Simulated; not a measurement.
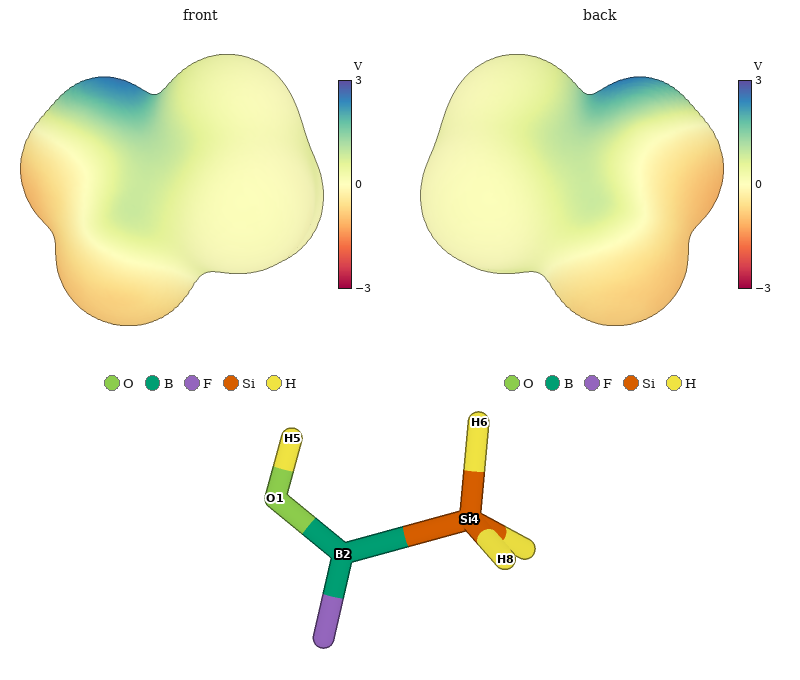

The picture shows: BFH4OSi. The molecular electrostatic potential painted on the density surface at 0.001 e/bohr³, seen from the front and from behind; the colour scale runs from red (negative) to blue (positive). The bare structure is drawn below in the same view.

Method: RKS PBE0/def2-SVP.

The calculation's input:

```
crystal:
  periodic: [false, false, false]
  atoms:
    - { symbol: O, position_ang: [1.6475, 0.9691, -0.3012] }
    - { symbol: B, position_ang: [0.8567, -0.2136, -0.0209] }
    - { symbol: F, position_ang: [1.5181, -1.4772, 0.007] }
    - { symbol: Si, position_ang: [-0.9723, -0.1235, 0.3263] }
    - { symbol: H, position_ang: [1.5571, 1.0957, -1.3162] }
    - { symbol: H, position_ang: [-1.2949, 0.7411, 1.4955] }
    - { symbol: H, position_ang: [-1.7089, 0.4231, -0.8404] }
    - { symbol: H, position_ang: [-0.24476, 0.12043, -0.23095] }
basis:
  gaussian: { orbitals: def2-SVP }
hamiltonian:
  xc: pbe0
relax:
  f_tol: 0.02
  max_steps: 50
output:
  orbitals: {}
```

Run with:

```sh
dft run input.yaml --threads 1 --pin off --max-ram 2048MiB --backend cpu --events-out ev --progress --plain --runs-dir out
```

The fields are those of the relaxed geometry.

Which sites attract a positive test charge, and which a negative one?

Answer. A positive charge is drawn to the negative regions and a negative charge to the positive ones. The most negative region (about −1.1 V) lies over O1, the most positive (about +2.5 V) over H5. O1 is a likely acceptor of a hydrogen bond.

Cost: the PBE0/def2-SVP relaxation behind this (8 atoms in its input) took 92 s (wall time) on one thread of Arm Neoverse V1, with a peak memory of 0.14 GiB. The host was shared with other jobs. The program was a development build.
